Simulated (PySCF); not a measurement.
# BrClH4Si2: core binding energies at several levels of theory, part 3 of 4

PySCF 2.14.0. Atoms count from 0. Earlier steps stand in the parts before.

## (7) Core holes by ΔSCF: HF, X2C

The job: settings as JSON, then the geometry in Å.

```
{"job": {"kind": "xps", "xc": "HF"}, "charge": 0, "multiplicity": 1}
Si    -0.626744     0.623872    -0.525415
Si    -0.613507    -1.385242     0.667758
Cl     1.299075    -2.169464     0.583161
Br    -1.143448    -0.908112     2.777736
H      0.382786     1.516818     0.115551
H     -0.257781     0.374131    -1.951087
H     -1.983278     1.243085    -0.451208
H     -1.558510    -2.435899     0.201786
```

With the program's defaults for keys left out, this is: delta-SCF UKS HF, pcX-2 on the ionised atom, pcseg-1 elsewhere, spin-free X2C.

What it wrote:

```text
ground state, core basis on atom 0 (Si), 143 functions
  cycle   1  E = -3638.97306668  |g| = 4.14e-01
  cycle   2  E = -3639.03334216  |g| = 1.94e-01
  cycle   3  E = -3639.04626479  |g| = 3.86e-02
  cycle   4  E = -3639.04725555  |g| = 5.86e-03
  cycle   5  E = -3639.04727828  |g| = 1.65e-03
  cycle   6  E = -3639.04728004  |g| = 5.11e-04
  cycle   7  E = -3639.04728026  |g| = 1.15e-04
  E(ground) = -3639.04728026 Eh
hole in Si 1s of atom 0
  cycle   1  E = -3570.08635846  |g| = 4.32e+00
  cycle   2  E = -3571.04542992  |g| = 1.01e+00
  cycle   3  E = -3571.14488609  |g| = 7.84e-02
  cycle   4  E = -3571.14650294  |g| = 1.45e-02
  cycle   5  E = -3571.14663967  |g| = 5.31e-03
  cycle   6  E = -3571.14667650  |g| = 2.65e-03
  cycle   7  E = -3571.14669213  |g| = 1.52e-03
  cycle   8  E = -3571.14669996  |g| = 6.19e-04
  cycle   9  E = -3571.14670130  |g| = 1.97e-04
  E(ion) = -3571.14670130 Eh   <S^2> = 0.7554   hole on atom = 1.000   binding energy = 1847.669 eV
hole in Si 2p of atom 0
  cycle   1  E = -3634.79689367  |g| = 1.20e+00
  cycle   2  E = -3635.09509051  |g| = 3.97e-01
  cycle   3  E = -3635.12330588  |g| = 2.91e-02
  cycle   4  E = -3635.12389002  |g| = 1.21e-02
  cycle   5  E = -3635.12404576  |g| = 6.06e-03
  cycle   6  E = -3635.12412484  |g| = 3.06e-03
  cycle   7  E = -3635.12415207  |g| = 1.33e-03
  cycle   8  E = -3635.12415790  |g| = 4.94e-04
  E(ion) = -3635.12415790 Eh   <S^2> = 0.7636   hole on atom = 1.002   binding energy = 106.754 eV
  2p3/2 = 106.550 eV   2p1/2 = 107.143 eV
ground state, core basis on atom 1 (Si), 143 functions
  cycle   1  E = -3639.05334327  |g| = 7.41e-02
  cycle   2  E = -3639.05358762  |g| = 8.64e-03
  cycle   3  E = -3639.05360352  |g| = 3.17e-03
  cycle   4  E = -3639.05360677  |g| = 8.02e-04
  cycle   5  E = -3639.05360714  |g| = 1.66e-04
  E(ground) = -3639.05360714 Eh
hole in Si 1s of atom 1
  cycle   1  E = -3570.02245190  |g| = 4.32e+00
  cycle   2  E = -3570.89510622  |g| = 1.10e+00
  cycle   3  E = -3571.06781217  |g| = 2.04e-01
  cycle   4  E = -3571.08891393  |g| = 5.79e-02
  cycle   5  E = -3571.09102063  |g| = 7.36e-03
  cycle   6  E = -3571.09112090  |g| = 2.78e-03
  cycle   7  E = -3571.09114258  |g| = 1.37e-03
  cycle   8  E = -3571.09114885  |g| = 7.19e-04
  cycle   9  E = -3571.09115088  |g| = 3.03e-04
  E(ion) = -3571.09115088 Eh   <S^2> = 0.7556   hole on atom = 1.000   binding energy = 1849.353 eV
hole in Si 2p of atom 1
  cycle   1  E = -3634.74145352  |g| = 1.22e+00
  cycle   2  E = -3634.98756994  |g| = 5.16e-01
  cycle   3  E = -3635.07324236  |g| = 8.55e-02
  cycle   4  E = -3635.07769315  |g| = 2.24e-02
  cycle   5  E = -3635.07818216  |g| = 6.90e-03
  cycle   6  E = -3635.07829367  |g| = 2.97e-03
  cycle   7  E = -3635.07831737  |g| = 1.58e-03
  cycle   8  E = -3635.07832137  |g| = 9.62e-04
  cycle   9  E = -3635.07832179  |g| = 3.11e-04
  E(ion) = -3635.07832179 Eh   <S^2> = 0.7624   hole on atom = 1.002   binding energy = 108.173 eV
  2p3/2 = 107.997 eV   2p1/2 = 108.593 eV
ground state, core basis on atom 2 (Cl), 143 functions
  cycle   1  E = -3639.16681175  |g| = 1.15e-01
  cycle   2  E = -3639.16701031  |g| = 9.43e-03
  cycle   3  E = -3639.16702096  |g| = 2.47e-03
  cycle   4  E = -3639.16702263  |g| = 7.60e-04
  cycle   5  E = -3639.16702300  |g| = 2.85e-04
  E(ground) = -3639.16702300 Eh
hole in Cl 1s of atom 2
  cycle   1  E = -3533.95087952  |g| = 5.42e+00
  cycle   2  E = -3535.05683467  |g| = 1.15e+00
  cycle   3  E = -3535.17432224  |g| = 1.04e-01
  cycle   4  E = -3535.17634939  |g| = 1.25e-02
  cycle   5  E = -3535.17641849  |g| = 2.91e-03
  cycle   6  E = -3535.17642781  |g| = 1.03e-03
  cycle   7  E = -3535.17642923  |g| = 3.71e-04
  E(ion) = -3535.17642923 Eh   <S^2> = 0.7526   hole on atom = 1.000   binding energy = 2829.728 eV
hole in Cl 2p of atom 2
  cycle   1  E = -3631.13182794  |g| = 1.63e+00
  cycle   2  E = -3631.54014543  |g| = 5.60e-01
  cycle   3  E = -3631.58870680  |g| = 2.82e-02
  cycle   4  E = -3631.58920580  |g| = 9.17e-03
  cycle   5  E = -3631.58929372  |g| = 4.08e-03
  cycle   6  E = -3631.58931741  |g| = 1.64e-03
  cycle   7  E = -3631.58932150  |g| = 5.91e-04
  cycle   8  E = -3631.58932218  |g| = 2.34e-04
  E(ion) = -3631.58932218 Eh   <S^2> = 0.7585   hole on atom = 1.001   binding energy = 206.200 eV
  2p3/2 = 205.645 eV   2p1/2 = 207.251 eV
```

It took 39 s on 1 thread of Arm Neoverse N1, shared host; peak memory 0.59 GiB.

The holes in one table. −ε is the ground-state orbital energy:

```csv
hole,stands for,environment,ΔSCF (eV; 2p as the shell's mean),−ε (eV),⟨S²⟩
Si1s on Si0,Si0,"silicon bonded to Si, 3 H",1847.67,1876.5,0.755
Si2p on Si0,Si0,"silicon bonded to Si, 3 H",106.75,115.7,0.764
Si1s on Si1,Si1,"silicon bonded to Br, Cl, Si, H",1849.35,1878.4,0.756
Si2p on Si1,Si1,"silicon bonded to Br, Cl, Si, H",108.20,117.4,0.762
Cl1s on Cl2,Cl2,chlorine bonded to Si,2829.73,2863.1,0.753
Cl2p on Cl2,Cl2,chlorine bonded to Si,206.18,218.6,0.758
```

With the spin-orbit splitting: Si0 2p3/2 106.55, 2p1/2 107.14 eV; Si1 2p3/2 108.00, 2p1/2 108.59 eV; Cl2 2p3/2 205.65, 2p1/2 207.25 eV. The table gives each 2p level as the mean over the whole 2p shell (two parts 2p3/2, one part 2p1/2), which differs a little from the single hole in the log.

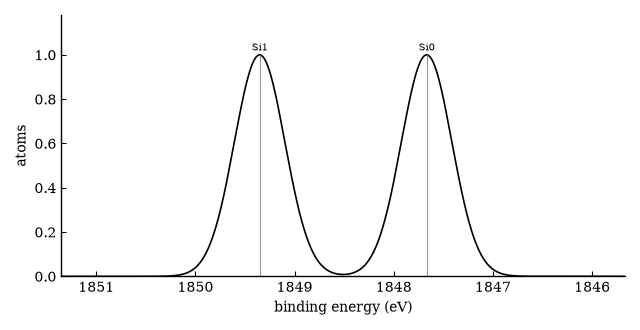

The Si1s photoelectron lines, weighted by the number of atoms. Lines are broadened to a width of 0.60 eV (Gaussian).

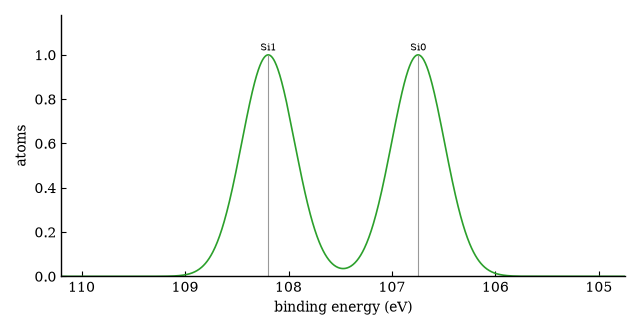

The Si2p photoelectron lines, weighted by the number of atoms. Lines are broadened to a width of 0.60 eV (Gaussian).

## (8) Core holes by ΔSCF: SCAN, X2C

Settings changed since step 7:

```diff
@@ -1,2 +1,2 @@
-{"job": {"kind": "xps", "xc": "HF"}, "charge": 0, "multiplicity": 1}
+{"job": {"kind": "xps", "basis": "pcX-1"}, "charge": 0, "multiplicity": 1}
 Si    -0.626744     0.623872    -0.525415
```

With the program's defaults for keys left out, this is: delta-SCF UKS SCAN, pcX-1 on the ionised atom, pcseg-1 elsewhere, spin-free X2C.

What it wrote:

```text
ground state, core basis on atom 0 (Si), 123 functions
  cycle   1  E = -3642.74579625  |g| = 2.92e-01
  cycle   2  E = -3642.71492619  |g| = 4.21e-01
  cycle   3  E = -3642.77389261  |g| = 4.17e-02
  cycle   4  E = -3642.77447686  |g| = 1.25e-02
  cycle   5  E = -3642.77451740  |g| = 3.33e-03
  cycle   6  E = -3642.77452343  |g| = 1.04e-03
  cycle   7  E = -3642.77452054  |g| = 2.29e-04
  E(ground) = -3642.94576156 Eh
hole in Si 1s of atom 0
  cycle   1  E = -3573.83246183  |g| = 4.35e+00
  cycle   2  E = -3573.96278222  |g| = 2.08e+00
  cycle   3  E = -3574.55610628  |g| = 6.98e-01
  cycle   4  E = -3574.84043084  |g| = 2.88e-01
  cycle   5  E = -3574.89086099  |g| = 1.10e-01
  cycle   6  E = -3574.89885887  |g| = 2.62e-02
  cycle   7  E = -3574.89931220  |g| = 5.40e-03
  cycle   8  E = -3574.89933262  |g| = 2.04e-03
  cycle   9  E = -3574.89933308  |g| = 7.07e-04
  cycle  10  E = -3574.89933684  |g| = 2.24e-04
  E(ion) = -3575.07838973 Eh   <S^2> = 0.7526   hole on atom = 1.000   binding energy = 1846.765 eV
hole in Si 2p of atom 0
  cycle   1  E = -3638.48698606  |g| = 1.23e+00
  cycle   2  E = -3638.34673739  |g| = 1.07e+00
  cycle   3  E = -3638.76884096  |g| = 2.52e-01
  cycle   4  E = -3638.80923991  |g| = 1.11e-01
  cycle   5  E = -3638.81655838  |g| = 4.03e-02
  cycle   6  E = -3638.81774326  |g| = 4.73e-03
  cycle   7  E = -3638.81775328  |g| = 1.86e-03
  cycle   8  E = -3638.81775915  |g| = 5.24e-04
  cycle   9  E = -3638.81775720  |g| = 3.86e-04
  E(ion) = -3639.00043656 Eh   <S^2> = 0.7531   hole on atom = 1.002   binding energy = 107.358 eV
  2p3/2 = 107.143 eV   2p1/2 = 107.763 eV
ground state, core basis on atom 1 (Si), 123 functions
  cycle   1  E = -3642.77487772  |g| = 1.83e-01
  cycle   2  E = -3642.77502636  |g| = 3.45e-02
  cycle   3  E = -3642.77515929  |g| = 2.13e-02
  cycle   4  E = -3642.77534527  |g| = 4.82e-03
  cycle   5  E = -3642.77534770  |g| = 7.08e-04
  cycle   6  E = -3642.77534950  |g| = 1.73e-04
  E(ground) = -3642.94555348 Eh
hole in Si 1s of atom 1
  cycle   1  E = -3573.77213232  |g| = 4.35e+00
  cycle   2  E = -3573.24029485  |g| = 2.40e+00
  cycle   3  E = -3573.76615673  |g| = 1.20e+00
  cycle   4  E = -3574.74154512  |g| = 4.01e-01
  cycle   5  E = -3574.84253731  |g| = 7.69e-02
  cycle   6  E = -3574.84438801  |g| = 4.99e-02
  cycle   7  E = -3574.84624249  |g| = 1.26e-02
  cycle   8  E = -3574.84636688  |g| = 3.22e-03
  cycle   9  E = -3574.84637682  |g| = 1.01e-03
  cycle  10  E = -3574.84637670  |g| = 3.16e-04
  E(ion) = -3575.02065925 Eh   <S^2> = 0.7527   hole on atom = 1.000   binding energy = 1848.331 eV
hole in Si 2p of atom 1
  cycle   1  E = -3638.43559768  |g| = 1.24e+00
  cycle   2  E = -3637.82030963  |g| = 1.44e+00
  cycle   3  E = -3638.61821684  |g| = 4.68e-01
  cycle   4  E = -3638.76627161  |g| = 1.17e-01
  cycle   5  E = -3638.77472510  |g| = 2.63e-02
  cycle   6  E = -3638.77529211  |g| = 6.14e-03
  cycle   7  E = -3638.77532235  |g| = 1.95e-03
  cycle   8  E = -3638.77532817  |g| = 6.94e-04
  cycle   9  E = -3638.77532495  |g| = 4.73e-04
  E(ion) = -3638.95324596 Eh   <S^2> = 0.7526   hole on atom = 1.003   binding energy = 108.636 eV
  2p3/2 = 108.495 eV   2p1/2 = 109.123 eV
ground state, core basis on atom 2 (Cl), 123 functions
  cycle   1  E = -3642.85913188  |g| = 3.14e-01
  cycle   2  E = -3642.85855966  |g| = 6.39e-02
  cycle   3  E = -3642.85733806  |g| = 8.93e-02
  cycle   4  E = -3642.85989156  |g| = 5.02e-03
  cycle   5  E = -3642.85989175  |g| = 1.41e-03
  cycle   6  E = -3642.85989623  |g| = 2.32e-04
  E(ground) = -3643.05739073 Eh
hole in Cl 1s of atom 2
  cycle   1  E = -3537.64771827  |g| = 5.47e+00
  cycle   2  E = -3538.15576421  |g| = 2.11e+00
  cycle   3  E = -3538.61780571  |g| = 7.20e-01
  cycle   4  E = -3538.83839268  |g| = 2.92e-01
  cycle   5  E = -3538.88896584  |g| = 1.20e-01
  cycle   6  E = -3538.89846657  |g| = 2.80e-02
  cycle   7  E = -3538.89892333  |g| = 8.20e-03
  cycle   8  E = -3538.89897278  |g| = 1.45e-03
  cycle   9  E = -3538.89897336  |g| = 2.64e-04
  E(ion) = -3539.10415349 Eh   <S^2> = 0.7522   hole on atom = 1.000   binding energy = 2828.712 eV
hole in Cl 2p of atom 2
  cycle   1  E = -3634.78239768  |g| = 1.71e+00
  cycle   2  E = -3634.79505268  |g| = 1.22e+00
  cycle   3  E = -3635.18928147  |g| = 2.85e-01
  cycle   4  E = -3635.23347855  |g| = 1.60e-01
  cycle   5  E = -3635.25096426  |g| = 3.71e-02
  cycle   6  E = -3635.25186425  |g| = 7.30e-03
  cycle   7  E = -3635.25190552  |g| = 1.61e-03
  cycle   8  E = -3635.25190753  |g| = 3.55e-04
  E(ion) = -3635.45752323 Eh   <S^2> = 0.7517   hole on atom = 1.001   binding energy = 206.803 eV
  2p3/2 = 206.202 eV   2p1/2 = 207.845 eV
```

It took 30 s on 1 thread of Arm Neoverse N1, shared host; peak memory 0.43 GiB.

The holes in one table. −ε is the ground-state orbital energy:

```csv
hole,stands for,environment,ΔSCF (eV; 2p as the shell's mean),−ε (eV),⟨S²⟩
Si1s on Si0,Si0,"silicon bonded to Si, 3 H",1846.77,1793.8,0.753
Si2p on Si0,Si0,"silicon bonded to Si, 3 H",107.35,96.7,0.753
Si1s on Si1,Si1,"silicon bonded to Br, Cl, Si, H",1848.33,1795.5,0.753
Si2p on Si1,Si1,"silicon bonded to Br, Cl, Si, H",108.70,98.2,0.753
Cl1s on Cl2,Cl2,chlorine bonded to Si,2828.71,2764.0,0.752
Cl2p on Cl2,Cl2,chlorine bonded to Si,206.75,193.8,0.752
```

With the spin-orbit splitting: Si0 2p3/2 107.14, 2p1/2 107.76 eV; Si1 2p3/2 108.49, 2p1/2 109.12 eV; Cl2 2p3/2 206.20, 2p1/2 207.84 eV. The table gives each 2p level as the mean over the whole 2p shell (two parts 2p3/2, one part 2p1/2), which differs a little from the single hole in the log.

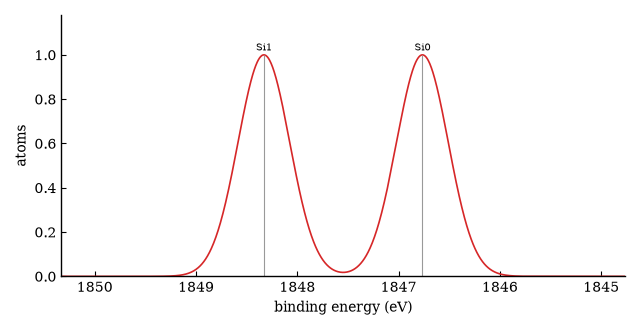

The Si1s photoelectron lines, weighted by the number of atoms. Lines are broadened to a width of 0.60 eV (Gaussian).

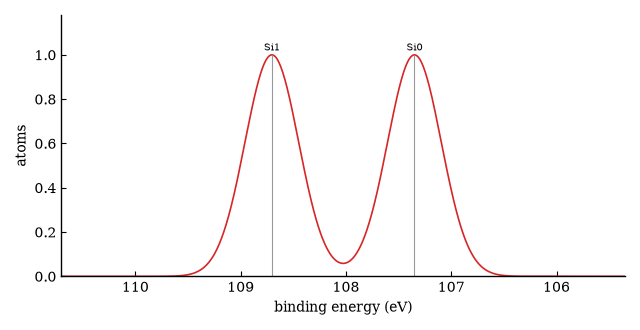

The Si2p photoelectron lines, weighted by the number of atoms. Lines are broadened to a width of 0.60 eV (Gaussian).

[end of part 3 of 4]
